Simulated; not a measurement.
**Molecular dynamics, with input and output: C2H8FNO2Si (part 1 of 3)**

The run: molecular dynamics of C2H8FNO2Si. Method and program: RKS LDA/6-31G.

It belongs to a series of runs on one base structure; here: dynamics from the start. Figures and captions count atoms from 1; the log counts them from 0 in places.

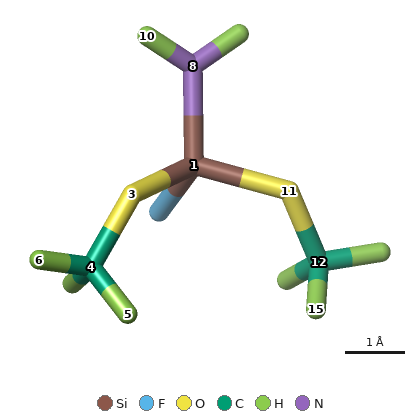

Figure 1. The starting structure (stick view, seen at a tilt; atoms are numbered from 1 in the order of the input). Bond lengths as drawn: C–H 1.10 to 1.11 Å, C–O 1.44 Å, F–Si 1.70 Å, H–N 1.02 Å, N–Si 1.70 Å and O–Si 1.69 Å.

Key numbers

```csv
quantity,value
outcome,finished
mean temperature over the second half,1732 K
trajectory,"100 steps, 50 fs"
ensemble,nvt_nose_hoover
temperature in the input,3000.0 K
time step,0.5 fs
potential energy (last step),−18269.0748 eV
mean-field energy (last step),−18269.0748 eV
largest force (length of the vector) (last step),4.597 eV/Å
hardware,"1 thread of Intel Xeon (Granite Rapids), 32 GiB of memory available, shared host"
wall time,3.8 min
peak memory,0.15 GiB
```

Remarks

So short a trajectory is not equilibrated. The temperature stays far from the 3000 K of the thermostat over the second half: the run isn't equilibrated.

Input
```yaml
crystal:
  periodic: [false, false, false]
  atoms:
    - { symbol: Si, position_ang: [-0.145697, -0.019883, -0.218085] }
    - { symbol: F, position_ang: [0.366098, -0.365759, 1.362223] }
    - { symbol: O, position_ang: [1.269819, -0.236228, -1.123442] }
    - { symbol: C, position_ang: [2.344986, -1.116947, -0.758024] }
    - { symbol: H, position_ang: [2.143947, -2.14822, -1.109427] }
    - { symbol: H, position_ang: [3.259063, -0.748778, -1.252936] }
    - { symbol: H, position_ang: [2.501161, -1.133449, 0.338398] }
    - { symbol: "N", position_ang: [-0.700664, 1.546334, -0.585184] }
    - { symbol: H, position_ang: [-1.684852, 1.791992, -0.51881] }
    - { symbol: H, position_ang: [-0.072193, 2.264346, -0.935797] }
    - { symbol: O, position_ang: [-1.481395, -1.043354, -0.411897] }
    - { symbol: C, position_ang: [-1.656814, -2.297358, 0.267988] }
    - { symbol: H, position_ang: [-1.252414, -2.260734, 1.298472] }
    - { symbol: H, position_ang: [-2.73875, -2.505899, 0.306946] }
    - { symbol: H, position_ang: [-1.158896, -3.116063, -0.287325] }
basis:
  gaussian: { orbitals: "6-31G" }
hamiltonian:
  xc: lda
md:
  timestep: 0.5
  n_steps: 100
  ensemble: nvt_nose_hoover
  temperature: 3000.0
  initial_velocities: maxwell_boltzmann
  seed: 804282
  nose_hoover: { tau: 300.0, chain_length: 5 }
```

Launched with:
```bash
dft run input.yaml --threads 1 --pin off --max-ram 2048MiB --backend cpu --events-out ev --progress --plain --runs-dir out
```

Log
```
Engine: dft, x86_64-unknown-linux-gnu
Functional definition: SPW92
  exchange = slater_x
  correlation = pw_c
1123 factors; integrals over basis functions are off by at most 1.6e-4 eV
mean field evaluation 1: about -18253.6172 eV, gradient 9.3e1 eV
mean field evaluation 2: about -18214.8130 eV, gradient 1.6e2 eV
mean field evaluation 4: about -18270.8727 eV, gradient 1.1e1 eV
mean field evaluation 8: about -18271.0538 eV, gradient 1.9e-1 eV
mean field evaluation 16: about -18271.0539 eV, gradient 2.0e-5 eV
mean field -18271.05388402 eV, -671.4488456727 hartree, gradient 2.0e-5 eV, S^2 0.000000; 0 other end points of the search recorded, 0 dependent functions left out
the calculation of the forces begins
reference -18271.05391574 eV, -671.4488468382 hartree; 33, 33 occupied and 50, 50 virtual orbitals, 1123 factors
md step     0: t =     0.00 fs  T =  3000.0 K  F+E_penalty+E_count = -18271.05388402 eV  E_kin = 5.041140 eV  conserved = -18266.01274407 eV  (27 SCF iters)
these checks for a lower state are left out or cut short: starts, cluster_reference, orbital_swaps, neighbouring_geometries, increment
1123 factors; integrals over basis functions are off by at most 1.6e-4 eV
mean field -18270.98900171 eV, -671.4464612918 hartree, gradient 1.8e-5 eV, S^2 0.000000; 0 other end points of the search recorded, 0 dependent functions left out
the calculation of the forces begins
reference -18270.98903351 eV, -671.4464624604 hartree; 33, 33 occupied and 50, 50 virtual orbitals, 1123 factors
md step     1: t =     0.50 fs  T =  2962.6 K  F+E_penalty+E_count = -18270.98900171 eV  E_kin = 4.978226 eV  conserved = -18266.01077572 eV  (29 SCF iters)
[... from here on the SCF iterations and repeated set-up lines of each step are left out, up to the last step ...]
md step     2: t =     1.00 fs  T =  2861.2 K  F+E_penalty+E_count = -18270.81606524 eV  E_kin = 4.807876 eV  conserved = -18266.00819019 eV  (29 SCF iters)
md step     3: t =     1.50 fs  T =  2717.2 K  F+E_penalty+E_count = -18270.57200790 eV  E_kin = 4.565940 eV  conserved = -18266.00606985 eV  (29 SCF iters)
md step     4: t =     2.00 fs  T =  2550.0 K  F+E_penalty+E_count = -18270.28971323 eV  E_kin = 4.284998 eV  conserved = -18266.00472089 eV  (29 SCF iters)
md step     5: t =     2.50 fs  T =  2373.7 K  F+E_penalty+E_count = -18269.99261077 eV  E_kin = 3.988791 eV  conserved = -18266.00383307 eV  (29 SCF iters)
md step     6: t =     3.00 fs  T =  2198.7 K  F+E_penalty+E_count = -18269.69775730 eV  E_kin = 3.694729 eV  conserved = -18266.00305237 eV  (29 SCF iters)
md step     7: t =     3.50 fs  T =  2034.0 K  F+E_penalty+E_count = -18269.42010037 eV  E_kin = 3.417855 eV  conserved = -18266.00228544 eV  (28 SCF iters)
md step     8: t =     4.00 fs  T =  1887.6 K  F+E_penalty+E_count = -18269.17353181 eV  E_kin = 3.171942 eV  conserved = -18266.00165016 eV  (29 SCF iters)
md step     9: t =     4.50 fs  T =  1766.2 K  F+E_penalty+E_count = -18268.96914975 eV  E_kin = 2.967925 eV  conserved = -18266.00130943 eV  (29 SCF iters)
md step    10: t =     5.00 fs  T =  1673.2 K  F+E_penalty+E_count = -18268.81294119 eV  E_kin = 2.811694 eV  conserved = -18266.00136271 eV  (29 SCF iters)
md step    11: t =     5.50 fs  T =  1608.4 K  F+E_penalty+E_count = -18268.70442152 eV  E_kin = 2.702757 eV  conserved = -18266.00181570 eV  (29 SCF iters)
md step    12: t =     6.00 fs  T =  1567.7 K  F+E_penalty+E_count = -18268.63675631 eV  E_kin = 2.634373 eV  conserved = -18266.00257565 eV  (29 SCF iters)
md step    13: t =     6.50 fs  T =  1544.4 K  F+E_penalty+E_count = -18268.59845808 eV  E_kin = 2.595251 eV  conserved = -18266.00344668 eV  (29 SCF iters)
md step    14: t =     7.00 fs  T =  1531.1 K  F+E_penalty+E_count = -18268.57666313 eV  E_kin = 2.572822 eV  conserved = -18266.00413430 eV  (29 SCF iters)
md step    15: t =     7.50 fs  T =  1522.2 K  F+E_penalty+E_count = -18268.56178965 eV  E_kin = 2.557845 eV  conserved = -18266.00429839 eV  (29 SCF iters)
md step    16: t =     8.00 fs  T =  1517.0 K  F+E_penalty+E_count = -18268.55249270 eV  E_kin = 2.549170 eV  conserved = -18266.00374434 eV  (29 SCF iters)
md step    17: t =     8.50 fs  T =  1520.9 K  F+E_penalty+E_count = -18268.55791648 eV  E_kin = 2.555692 eV  conserved = -18266.00271997 eV  (29 SCF iters)
md step    18: t =     9.00 fs  T =  1542.4 K  F+E_penalty+E_count = -18268.59327015 eV  E_kin = 2.591880 eV  conserved = -18266.00196688 eV  (31 SCF iters)
md step    19: t =     9.50 fs  T =  1587.2 K  F+E_penalty+E_count = -18268.66870941 eV  E_kin = 2.667171 eV  conserved = -18266.00220597 eV  (29 SCF iters)
md step    20: t =    10.00 fs  T =  1652.2 K  F+E_penalty+E_count = -18268.77910738 eV  E_kin = 2.776366 eV  conserved = -18266.00350986 eV  (29 SCF iters)
md step    21: t =    10.50 fs  T =  1725.1 K  F+E_penalty+E_count = -18268.90330637 eV  E_kin = 2.898850 eV  conserved = -18266.00533798 eV  (29 SCF iters)
md step    22: t =    11.00 fs  T =  1789.1 K  F+E_penalty+E_count = -18269.01235913 eV  E_kin = 3.006331 eV  conserved = -18266.00703285 eV  (28 SCF iters)
md step    23: t =    11.50 fs  T =  1828.7 K  F+E_penalty+E_count = -18269.07980639 eV  E_kin = 3.072865 eV  conserved = -18266.00808059 eV  (29 SCF iters)
md step    24: t =    12.00 fs  T =  1834.5 K  F+E_penalty+E_count = -18269.08960297 eV  E_kin = 3.082673 eV  conserved = -18266.00821273 eV  (29 SCF iters)
md step    25: t =    12.50 fs  T =  1805.5 K  F+E_penalty+E_count = -18269.03995062 eV  E_kin = 3.033869 eV  conserved = -18266.00751211 eV  (29 SCF iters)
md step    26: t =    13.00 fs  T =  1747.9 K  F+E_penalty+E_count = -18268.94193046 eV  E_kin = 2.937194 eV  conserved = -18266.00631906 eV  (29 SCF iters)
md step    27: t =    13.50 fs  T =  1672.9 K  F+E_penalty+E_count = -18268.81441882 eV  E_kin = 2.811165 eV  conserved = -18266.00498845 eV  (29 SCF iters)
md step    28: t =    14.00 fs  T =  1593.0 K  F+E_penalty+E_count = -18268.67865376 eV  E_kin = 2.676791 eV  conserved = -18266.00375014 eV  (29 SCF iters)
md step    29: t =    14.50 fs  T =  1519.8 K  F+E_penalty+E_count = -18268.55451736 eV  E_kin = 2.553834 eV  conserved = -18266.00272326 eV  (29 SCF iters)
md step    30: t =    15.00 fs  T =  1463.2 K  F+E_penalty+E_count = -18268.45849656 eV  E_kin = 2.458715 eV  conserved = -18266.00197353 eV  (29 SCF iters)
md step    31: t =    15.50 fs  T =  1430.2 K  F+E_penalty+E_count = -18268.40246707 eV  E_kin = 2.403244 eV  conserved = -18266.00157026 eV  (29 SCF iters)
md step    32: t =    16.00 fs  T =  1424.3 K  F+E_penalty+E_count = -18268.39251925 eV  E_kin = 2.393421 eV  conserved = -18266.00160563 eV  (29 SCF iters)
md step    33: t =    16.50 fs  T =  1444.9 K  F+E_penalty+E_count = -18268.42752453 eV  E_kin = 2.428017 eV  conserved = -18266.00218271 eV  (29 SCF iters)
md step    34: t =    17.00 fs  T =  1486.1 K  F+E_penalty+E_count = -18268.49770558 eV  E_kin = 2.497207 eV  conserved = -18266.00335166 eV  (29 SCF iters)
md step    35: t =    17.50 fs  T =  1536.7 K  F+E_penalty+E_count = -18268.58416180 eV  E_kin = 2.582190 eV  conserved = -18266.00501650 eV  (29 SCF iters)
md step    36: t =    18.00 fs  T =  1581.3 K  F+E_penalty+E_count = -18268.66072885 eV  E_kin = 2.657127 eV  conserved = -18266.00685105 eV  (29 SCF iters)
md step    37: t =    18.50 fs  T =  1603.5 K  F+E_penalty+E_count = -18268.69934995 eV  E_kin = 2.694526 eV  conserved = -18266.00828859 eV  (29 SCF iters)
md step    38: t =    19.00 fs  T =  1591.3 K  F+E_penalty+E_count = -18268.67894741 eV  E_kin = 2.673979 eV  conserved = -18266.00865645 eV  (29 SCF iters)
md step    39: t =    19.50 fs  T =  1542.4 K  F+E_penalty+E_count = -18268.59547165 eV  E_kin = 2.591860 eV  conserved = -18266.00752573 eV  (29 SCF iters)
md step    40: t =    20.00 fs  T =  1468.2 K  F+E_penalty+E_count = -18268.46803247 eV  E_kin = 2.467090 eV  conserved = -18266.00508105 eV  (31 SCF iters)
md step    41: t =    20.50 fs  T =  1391.3 K  F+E_penalty+E_count = -18268.33572338 eV  E_kin = 2.337841 eV  conserved = -18266.00223983 eV  (29 SCF iters)
md step    42: t =    21.00 fs  T =  1337.6 K  F+E_penalty+E_count = -18268.24343746 eV  E_kin = 2.247652 eV  conserved = -18266.00035976 eV  (29 SCF iters)
md step    43: t =    21.50 fs  T =  1324.3 K  F+E_penalty+E_count = -18268.22104137 eV  E_kin = 2.225276 eV  conserved = -18266.00055741 eV  (29 SCF iters)
md step    44: t =    22.00 fs  T =  1350.2 K  F+E_penalty+E_count = -18268.26659698 eV  E_kin = 2.268837 eV  conserved = -18266.00277779 eV  (29 SCF iters)
md step    45: t =    22.50 fs  T =  1396.5 K  F+E_penalty+E_count = -18268.34707064 eV  E_kin = 2.346715 eV  conserved = -18266.00561313 eV  (29 SCF iters)
md step    46: t =    23.00 fs  T =  1438.2 K  F+E_penalty+E_count = -18268.41869234 eV  E_kin = 2.416724 eV  conserved = -18266.00748015 eV  (29 SCF iters)
md step    47: t =    23.50 fs  T =  1457.2 K  F+E_penalty+E_count = -18268.45062584 eV  E_kin = 2.448623 eV  conserved = -18266.00778112 eV  (29 SCF iters)
md step    48: t =    24.00 fs  T =  1448.7 K  F+E_penalty+E_count = -18268.43516321 eV  E_kin = 2.434351 eV  conserved = -18266.00686452 eV  (30 SCF iters)
md step    49: t =    24.50 fs  T =  1419.1 K  F+E_penalty+E_count = -18268.38369586 eV  E_kin = 2.384647 eV  conserved = -18266.00537939 eV  (29 SCF iters)
md step    50: t =    25.00 fs  T =  1380.7 K  F+E_penalty+E_count = -18268.31729543 eV  E_kin = 2.320064 eV  conserved = -18266.00383992 eV  (29 SCF iters)
md step    51: t =    25.50 fs  T =  1346.7 K  F+E_penalty+E_count = -18268.25865912 eV  E_kin = 2.262997 eV  conserved = -18266.00254880 eV  (29 SCF iters)
md step    52: t =    26.00 fs  T =  1328.6 K  F+E_penalty+E_count = -18268.22710681 eV  E_kin = 2.232596 eV  conserved = -18266.00167701 eV  (29 SCF iters)
md step    53: t =    26.50 fs  T =  1334.1 K  F+E_penalty+E_count = -18268.23573078 eV  E_kin = 2.241845 eV  conserved = -18266.00133681 eV  (30 SCF iters)
md step    54: t =    27.00 fs  T =  1366.3 K  F+E_penalty+E_count = -18268.28968279 eV  E_kin = 2.295842 eV  conserved = -18266.00158824 eV  (29 SCF iters)
md step    55: t =    27.50 fs  T =  1422.9 K  F+E_penalty+E_count = -18268.38539683 eV  E_kin = 2.391053 eV  conserved = -18266.00240439 eV  (29 SCF iters)
md step    56: t =    28.00 fs  T =  1497.2 K  F+E_penalty+E_count = -18268.51116087 eV  E_kin = 2.515923 eV  conserved = -18266.00363349 eV  (29 SCF iters)
md step    57: t =    28.50 fs  T =  1579.0 K  F+E_penalty+E_count = -18268.64959831 eV  E_kin = 2.653387 eV  conserved = -18266.00496740 eV  (29 SCF iters)
md step    58: t =    29.00 fs  T =  1657.7 K  F+E_penalty+E_count = -18268.78244778 eV  E_kin = 2.785623 eV  conserved = -18266.00596671 eV  (29 SCF iters)
md step    59: t =    29.50 fs  T =  1726.0 K  F+E_penalty+E_count = -18268.89703372 eV  E_kin = 2.900328 eV  conserved = -18266.00625855 eV  (29 SCF iters)
md step    60: t =    30.00 fs  T =  1782.6 K  F+E_penalty+E_count = -18268.99136181 eV  E_kin = 2.995446 eV  conserved = -18266.00590147 eV  (29 SCF iters)
md step    61: t =    30.50 fs  T =  1831.5 K  F+E_penalty+E_count = -18269.07273570 eV  E_kin = 3.077623 eV  conserved = -18266.00555165 eV  (30 SCF iters)
md step    62: t =    31.00 fs  T =  1876.4 K  F+E_penalty+E_count = -18269.14810419 eV  E_kin = 3.153058 eV  conserved = -18266.00595678 eV  (29 SCF iters)
md step    63: t =    31.50 fs  T =  1914.9 K  F+E_penalty+E_count = -18269.21352339 eV  E_kin = 3.217778 eV  conserved = -18266.00714521 eV  (30 SCF iters)
md step    64: t =    32.00 fs  T =  1938.4 K  F+E_penalty+E_count = -18269.25373627 eV  E_kin = 3.257314 eV  conserved = -18266.00832545 eV  (29 SCF iters)
md step    65: t =    32.50 fs  T =  1938.4 K  F+E_penalty+E_count = -18269.25334198 eV  E_kin = 3.257188 eV  conserved = -18266.00856974 eV  (30 SCF iters)
md step    66: t =    33.00 fs  T =  1913.5 K  F+E_penalty+E_count = -18269.20999379 eV  E_kin = 3.215338 eV  conserved = -18266.00758790 eV  (30 SCF iters)
md step    67: t =    33.50 fs  T =  1872.1 K  F+E_penalty+E_count = -18269.13835544 eV  E_kin = 3.145759 eV  conserved = -18266.00604294 eV  (29 SCF iters)
md step    68: t =    34.00 fs  T =  1826.6 K  F+E_penalty+E_count = -18269.06045181 eV  E_kin = 3.069385 eV  conserved = -18266.00502197 eV  (29 SCF iters)
md step    69: t =    34.50 fs  T =  1785.1 K  F+E_penalty+E_count = -18268.99018335 eV  E_kin = 2.999625 eV  conserved = -18266.00501674 eV  (29 SCF iters)
md step    70: t =    35.00 fs  T =  1747.0 K  F+E_penalty+E_count = -18268.92617995 eV  E_kin = 2.935561 eV  conserved = -18266.00557611 eV  (29 SCF iters)
md step    71: t =    35.50 fs  T =  1706.5 K  F+E_penalty+E_count = -18268.85806035 eV  E_kin = 2.867579 eV  conserved = -18266.00593339 eV  (29 SCF iters)
md step    72: t =    36.00 fs  T =  1659.1 K  F+E_penalty+E_count = -18268.77766518 eV  E_kin = 2.787874 eV  conserved = -18266.00573222 eV  (29 SCF iters)
md step    73: t =    36.50 fs  T =  1604.5 K  F+E_penalty+E_count = -18268.68491233 eV  E_kin = 2.696190 eV  conserved = -18266.00514442 eV  (29 SCF iters)
md step    74: t =    37.00 fs  T =  1546.3 K  F+E_penalty+E_count = -18268.58598201 eV  E_kin = 2.598335 eV  conserved = -18266.00454074 eV  (29 SCF iters)
md step    75: t =    37.50 fs  T =  1488.6 K  F+E_penalty+E_count = -18268.48823380 eV  E_kin = 2.501454 eV  conserved = -18266.00413448 eV  (29 SCF iters)
md step    76: t =    38.00 fs  T =  1434.9 K  F+E_penalty+E_count = -18268.39711245 eV  E_kin = 2.411113 eV  conserved = -18266.00380517 eV  (29 SCF iters)
md step    77: t =    38.50 fs  T =  1388.3 K  F+E_penalty+E_count = -18268.31774038 eV  E_kin = 2.332823 eV  conserved = -18266.00316476 eV  (29 SCF iters)
md step    78: t =    39.00 fs  T =  1355.1 K  F+E_penalty+E_count = -18268.26022879 eV  E_kin = 2.277010 eV  conserved = -18266.00190405 eV  (29 SCF iters)
md step    79: t =    39.50 fs  T =  1346.2 K  F+E_penalty+E_count = -18268.24343061 eV  E_kin = 2.262196 eV  conserved = -18266.00035654 eV  (29 SCF iters)
md step    80: t =    40.00 fs  T =  1374.3 K  F+E_penalty+E_count = -18268.28940358 eV  E_kin = 2.309325 eV  conserved = -18265.99964819 eV  (29 SCF iters)
md step    81: t =    40.50 fs  T =  1444.1 K  F+E_penalty+E_count = -18268.40737665 eV  E_kin = 2.426645 eV  conserved = -18266.00077163 eV  (29 SCF iters)
md step    82: t =    41.00 fs  T =  1545.7 K  F+E_penalty+E_count = -18268.58027419 eV  E_kin = 2.597401 eV  conserved = -18266.00342081 eV  (30 SCF iters)
md step    83: t =    41.50 fs  T =  1656.9 K  F+E_penalty+E_count = -18268.76926743 eV  E_kin = 2.784163 eV  conserved = -18266.00620165 eV  (28 SCF iters)
md step    84: t =    42.00 fs  T =  1754.0 K  F+E_penalty+E_count = -18268.93361977 eV  E_kin = 2.947432 eV  conserved = -18266.00787847 eV  (29 SCF iters)
md step    85: t =    42.50 fs  T =  1822.9 K  F+E_penalty+E_count = -18269.04891477 eV  E_kin = 3.063154 eV  conserved = -18266.00808069 eV  (29 SCF iters)
md step    86: t =    43.00 fs  T =  1862.0 K  F+E_penalty+E_count = -18269.11309493 eV  E_kin = 3.128943 eV  conserved = -18266.00712738 eV  (29 SCF iters)
md step    87: t =    43.50 fs  T =  1880.6 K  F+E_penalty+E_count = -18269.14207624 eV  E_kin = 3.160173 eV  conserved = -18266.00555030 eV  (29 SCF iters)
md step    88: t =    44.00 fs  T =  1893.7 K  F+E_penalty+E_count = -18269.16157967 eV  E_kin = 3.182076 eV  conserved = -18266.00383551 eV  (29 SCF iters)
md step    89: t =    44.50 fs  T =  1917.1 K  F+E_penalty+E_count = -18269.19897370 eV  E_kin = 3.221434 eV  conserved = -18266.00256931 eV  (29 SCF iters)
md step    90: t =    45.00 fs  T =  1962.0 K  F+E_penalty+E_count = -18269.27368974 eV  E_kin = 3.296953 eV  conserved = -18266.00248354 eV  (29 SCF iters)
md step    91: t =    45.50 fs  T =  2028.7 K  F+E_penalty+E_count = -18269.38643645 eV  E_kin = 3.409046 eV  conserved = -18266.00388222 eV  (29 SCF iters)
md step    92: t =    46.00 fs  T =  2104.4 K  F+E_penalty+E_count = -18269.51515006 eV  E_kin = 3.536258 eV  conserved = -18266.00616112 eV  (29 SCF iters)
md step    93: t =    46.50 fs  T =  2168.4 K  F+E_penalty+E_count = -18269.62389154 eV  E_kin = 3.643726 eV  conserved = -18266.00824458 eV  (30 SCF iters)
md step    94: t =    47.00 fs  T =  2200.9 K  F+E_penalty+E_count = -18269.67883622 eV  E_kin = 3.698413 eV  conserved = -18266.00933591 eV  (30 SCF iters)
md step    95: t =    47.50 fs  T =  2190.9 K  F+E_penalty+E_count = -18269.66088003 eV  E_kin = 3.681505 eV  conserved = -18266.00913164 eV  (29 SCF iters)
md step    96: t =    48.00 fs  T =  2138.8 K  F+E_penalty+E_count = -18269.57109285 eV  E_kin = 3.594050 eV  conserved = -18266.00763670 eV  (29 SCF iters)
md step    97: t =    48.50 fs  T =  2057.4 K  F+E_penalty+E_count = -18269.43088498 eV  E_kin = 3.457158 eV  conserved = -18266.00513904 eV  (30 SCF iters)
md step    98: t =    49.00 fs  T =  1967.9 K  F+E_penalty+E_count = -18269.27713198 eV  E_kin = 3.306899 eV  conserved = -18266.00243546 eV  (29 SCF iters)
md step    99: t =    49.50 fs  T =  1893.7 K  F+E_penalty+E_count = -18269.14980262 eV  E_kin = 3.182058 eV  conserved = -18266.00071126 eV  (31 SCF iters)
these checks for a lower state are left out or cut short: starts, cluster_reference, orbital_swaps, neighbouring_geometries, increment
1123 factors; integrals over basis functions are off by at most 2.0e-4 eV
mean field evaluation 800: about -18269.0748 eV, gradient 5.1e-4 eV
mean field -18269.07478186 eV, -671.3761150097 hartree, gradient 2.7e-5 eV, S^2 0.000000; 0 other end points of the search recorded, 0 dependent functions left out
the calculation of the forces begins
reference -18269.07481474 eV, -671.3761162179 hartree; 33, 33 occupied and 50, 50 virtual orbitals, 1123 factors
1123 factors; integrals over basis functions are off by at most 2.0e-4 eV
mean field -18269.07478186 eV, -671.3761150097 hartree, gradient 2.7e-5 eV, S^2 0.000000; 1 other end points of the search recorded, 0 dependent functions left out
the calculation of the forces begins
reference -18269.07481474 eV, -671.3761162179 hartree; 33, 33 occupied and 50, 50 virtual orbitals, 1123 factors
md step   100: t =    50.00 fs  T =  1849.5 K  F+E_penalty+E_count = -18269.07478186 eV  E_kin = 3.107833 eV  conserved = -18266.00066356 eV  (29 SCF iters)
```
